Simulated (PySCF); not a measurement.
# Geometry relaxation, with input and output: CH2F2O2

The run: geometry relaxation of CH2F2O2, SMILES O=C=O.F.F. Method and program: PBE0-D3(BJ)/def2-SVPD geometry optimisation, gas phase (PySCF 2.14.0).

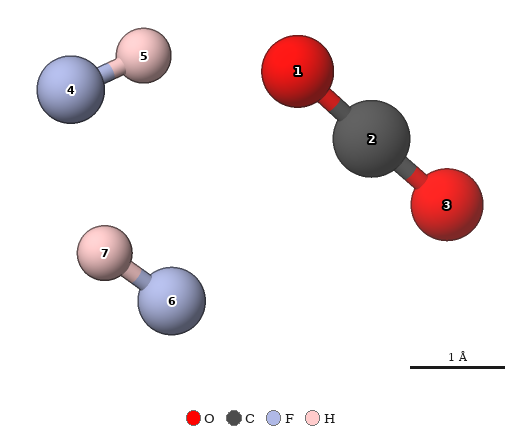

Figure 1. The starting structure (ball-and-stick view, seen at a tilt; atoms are numbered from 1 in the order of the input). Bond lengths as drawn: C–O 1.12 Å and F–H 0.92 to 0.93 Å.

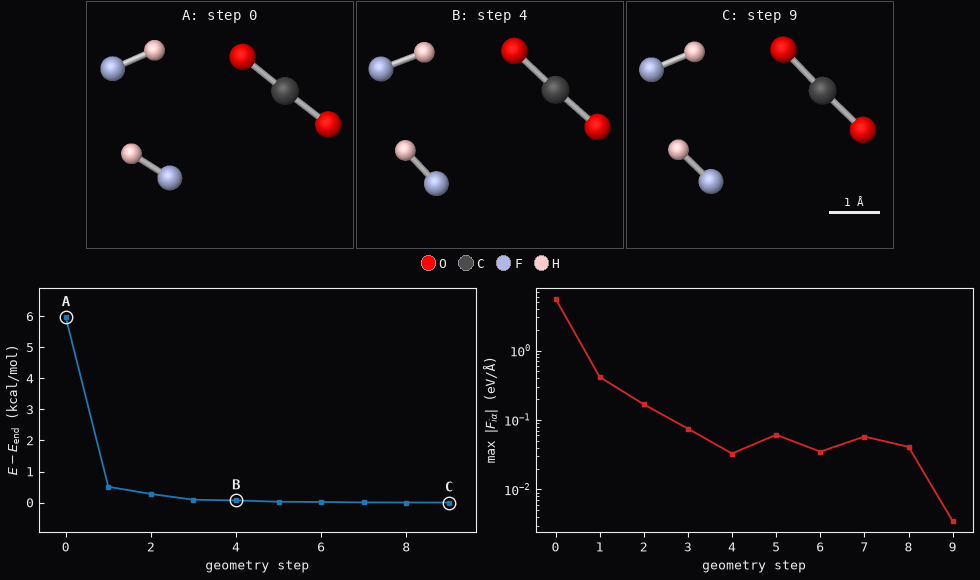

Figure 2. Frames of the relaxation (ball-and-stick view, seen at a tilt) above the curves, on which the letters mark them (steps are counted from 0).

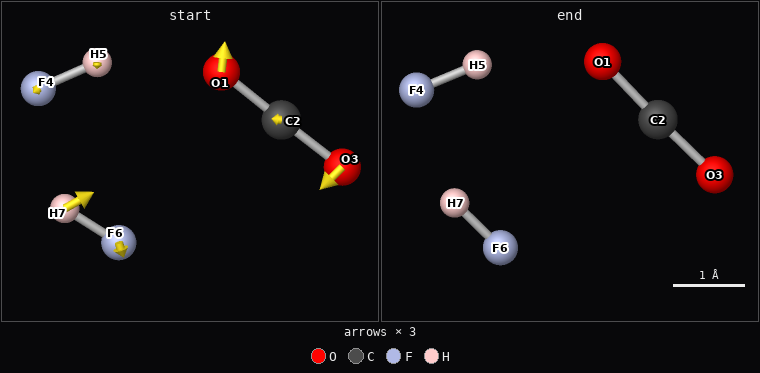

Figure 3. Before (left) and after (right) the relaxation, at one scale (ball-and-stick view, seen at a tilt). The yellow arrows give the displacements, magnified 3 times. The largest move after the best rigid fit is that of H7, 0.16 Å. By element the largest moves are H 0.16 Å, O 0.15 Å, F 0.08 Å, C 0.05 Å. Among the contacts that change: O1–C2 1.120 → 1.167 Å, C2–O3 1.122 → 1.152 Å, F4–H5 0.918 → 0.935 Å, F6–H7 0.928 → 0.934 Å. Over 9 geometry steps the energy falls by 5.97 kcal/mol. The largest force component goes from 5.6 to 0.0035 eV/Å. (Atoms are counted from 1 in the order of the input.)

These pictures come from the run below.

Input:
```
{"job": {"xc": "PBE0", "basis": "def2-SVPD", "d3": "d3bj", "grid": 2, "kind": "geom", "shake": 0.01}, "charge": 0, "multiplicity": 1, "parts": [{"atoms": "0-2", "charge": 0, "multiplicity": 1}, {"atoms": "3-4", "charge": 0, "multiplicity": 1}, {"atoms": "5-6", "charge": 0, "multiplicity": 1}]}
O     -1.212661     0.276923    -0.214951
C     -0.109712     0.091032    -0.155706
O      0.993690    -0.092582    -0.071925
F     -3.150376    -0.437235    -1.835001
H     -2.704541    -0.038352    -1.138587
F     -0.913992    -1.445207    -2.488209
H     -1.825405    -1.343537    -2.628205
```

The first line tells a small driver script what to run in PySCF; the rest is the geometry in Å.

Launched with:
```bash
OMP_NUM_THREADS=1 python <driver script> task.json out
```

What the program printed:
```
step   0  E = -388.82459124  max force = 0.108941
step   1  E = -388.83329861  max force = 0.008106
step   2  E = -388.83366681  max force = 0.003272
step   3  E = -388.83396473  max force = 0.001461
step   4  E = -388.83399940  max force = 0.000639
step   5  E = -388.83406783  max force = 0.001192
step   6  E = -388.83407931  max force = 0.000681
step   7  E = -388.83410167  max force = 0.001124
step   8  E = -388.83410646  max force = 0.000799
step   9  E = -388.83410934  max force = 0.000068
optimisation converged
```

Trajectory as extended XYZ (Å, eV, eV/Å), 10 frames, from step=0 to step=9:
```
7
Properties=species:S:1:pos:R:3:forces:R:3 step=0 energy=-10580.45605
O    -1.2127    0.2769   -0.2150   -5.6020   1.1500  -0.1094
C    -0.1097    0.0910   -0.1557    1.3011  -0.3793  -0.0482
O     0.9937   -0.0926   -0.0719    4.3266  -0.6719   0.3028
F    -3.1504   -0.4372   -1.8350   -0.7979  -0.2967  -0.6633
H    -2.7045   -0.0384   -1.1386    0.5282   0.2461   0.5128
F    -0.9140   -1.4452   -2.4882    0.3488  -0.2256  -0.1908
H    -1.8254   -1.3435   -2.6282   -0.1048   0.1773   0.1961
7
Properties=species:S:1:pos:R:3:forces:R:3 step=1 energy=-10580.69299
O    -1.2411    0.3030   -0.1894   -0.4168   0.1316   0.0465
C    -0.0997    0.0919   -0.1442    0.3466  -0.1030  -0.0160
O     1.0334   -0.1006   -0.0731    0.0902  -0.0139  -0.0024
F    -3.2077   -0.4198   -1.8332    0.1404  -0.0433  -0.0139
H    -2.6691   -0.0633   -1.1580   -0.0818   0.0489   0.0390
F    -0.9356   -1.5613   -2.6383   -0.0496   0.0937   0.1009
H    -1.7961   -1.2326   -2.4843   -0.0289  -0.1141  -0.1542
7
Properties=species:S:1:pos:R:3:forces:R:3 step=2 energy=-10580.70300
O    -1.2363    0.3260   -0.1573   -0.0808   0.0774   0.0778
C    -0.0954    0.0934   -0.1397    0.0131  -0.0255  -0.0254
O     1.0366   -0.1159   -0.0924    0.0548  -0.0236  -0.0168
F    -3.1490   -0.4437   -1.8470   -0.1683   0.0493   0.0154
H    -2.7037   -0.0371   -1.1339    0.0760  -0.0649  -0.0678
F    -0.9335   -1.5270   -2.5954    0.0969  -0.0536  -0.0435
H    -1.8306   -1.2752   -2.5492    0.0083   0.0409   0.0603
7
Properties=species:S:1:pos:R:3:forces:R:3 step=3 energy=-10580.71111
O    -1.2338    0.3516   -0.1224   -0.0751   0.0092  -0.0145
C    -0.0966    0.0969   -0.1349    0.0394  -0.0013   0.0099
O     1.0328   -0.1319   -0.1143   -0.0049  -0.0198  -0.0252
F    -3.1852   -0.4324   -1.8426    0.0270   0.0034   0.0176
H    -2.6871   -0.0521   -1.1502    0.0065  -0.0030  -0.0047
F    -0.9231   -1.5308   -2.5988   -0.0160   0.0140   0.0134
H    -1.8195   -1.2765   -2.5457    0.0232  -0.0024   0.0035
7
Properties=species:S:1:pos:R:3:forces:R:3 step=4 energy=-10580.71205
O    -1.2411    0.3561   -0.1217   -0.0307   0.0059  -0.0057
C    -0.1049    0.0952   -0.1399    0.0329  -0.0095  -0.0039
O     1.0232   -0.1407   -0.1264   -0.0329  -0.0073  -0.0160
F    -3.1808   -0.4325   -1.8393    0.0069  -0.0088  -0.0076
H    -2.6799   -0.0522   -1.1493    0.0155   0.0095   0.0169
F    -0.9204   -1.5277   -2.5940    0.0055   0.0079   0.0115
H    -1.8172   -1.2754   -2.5437    0.0029   0.0025   0.0049
7
Properties=species:S:1:pos:R:3:forces:R:3 step=5 energy=-10580.71392
O    -1.2688    0.3789   -0.1165    0.0613  -0.0084   0.0056
C    -0.1399    0.0855   -0.1648   -0.0007  -0.0178  -0.0268
O     0.9803   -0.1839   -0.1837   -0.0503   0.0167   0.0114
F    -3.1620   -0.4340   -1.8289   -0.0290  -0.0209  -0.0375
H    -2.6552   -0.0509   -1.1437    0.0059   0.0231   0.0330
F    -0.9050   -1.5114   -2.5696    0.0364  -0.0039   0.0058
H    -1.8057   -1.2713   -2.5328   -0.0235   0.0112   0.0085
7
Properties=species:S:1:pos:R:3:forces:R:3 step=6 energy=-10580.71423
O    -1.2682    0.3787   -0.1193    0.0350  -0.0042   0.0029
C    -0.1402    0.0828   -0.1687   -0.0096  -0.0098  -0.0172
O     0.9793   -0.1882   -0.1871   -0.0168   0.0058   0.0060
F    -3.1626   -0.4354   -1.8302   -0.0145  -0.0076  -0.0149
H    -2.6602   -0.0488   -1.1430   -0.0051   0.0084   0.0092
F    -0.9017   -1.5094   -2.5660    0.0195   0.0008   0.0068
H    -1.8028   -1.2694   -2.5290   -0.0086   0.0065   0.0071
7
Properties=species:S:1:pos:R:3:forces:R:3 step=7 energy=-10580.71484
O    -1.2671    0.3810   -0.1300   -0.0266   0.0025  -0.0071
C    -0.1439    0.0705   -0.1868   -0.0258   0.0134   0.0118
O     0.9721   -0.2118   -0.2076    0.0578  -0.0193  -0.0068
F    -3.1667   -0.4400   -1.8346    0.0183   0.0198   0.0329
H    -2.6777   -0.0421   -1.1428   -0.0246  -0.0221  -0.0395
F    -0.8865   -1.4966   -2.5451   -0.0223   0.0106   0.0078
H    -1.7899   -1.2617   -2.5129    0.0231  -0.0050   0.0008
7
Properties=species:S:1:pos:R:3:forces:R:3 step=8 energy=-10580.71497
O    -1.2651    0.3800   -0.1344   -0.0238   0.0025  -0.0057
C    -0.1424    0.0673   -0.1906   -0.0152   0.0107   0.0113
O     0.9732   -0.2170   -0.2103    0.0411  -0.0147  -0.0061
F    -3.1703   -0.4412   -1.8366    0.0138   0.0141   0.0231
H    -2.6834   -0.0413   -1.1450   -0.0148  -0.0162  -0.0281
F    -0.8830   -1.4919   -2.5376   -0.0178   0.0077   0.0054
H    -1.7872   -1.2598   -2.5089    0.0167  -0.0042   0.0000
7
Properties=species:S:1:pos:R:3:forces:R:3 step=9 energy=-10580.71505
O    -1.2636    0.3793   -0.1385   -0.0022   0.0001  -0.0012
C    -0.1412    0.0646   -0.1934   -0.0020   0.0021   0.0026
O     0.9742   -0.2221   -0.2128    0.0035  -0.0018  -0.0005
F    -3.1739   -0.4421   -1.8385    0.0010   0.0009   0.0008
H    -2.6866   -0.0416   -1.1485    0.0005  -0.0013  -0.0027
F    -0.8804   -1.4864   -2.5290   -0.0016   0.0005   0.0010
H    -1.7854   -1.2585   -2.5058    0.0007  -0.0005   0.0000
```

Key numbers:

```tsv
quantity	value
outcome	converged
total energy	−388.834109 hartree
dipole moment	2.22 D
point group	Cs
hardware	1 CPU thread, shared host
wall time	79 s
peak memory	0.56 GiB
```

Hardware: one thread of Arm Neoverse N1. The machine was shared with other jobs.
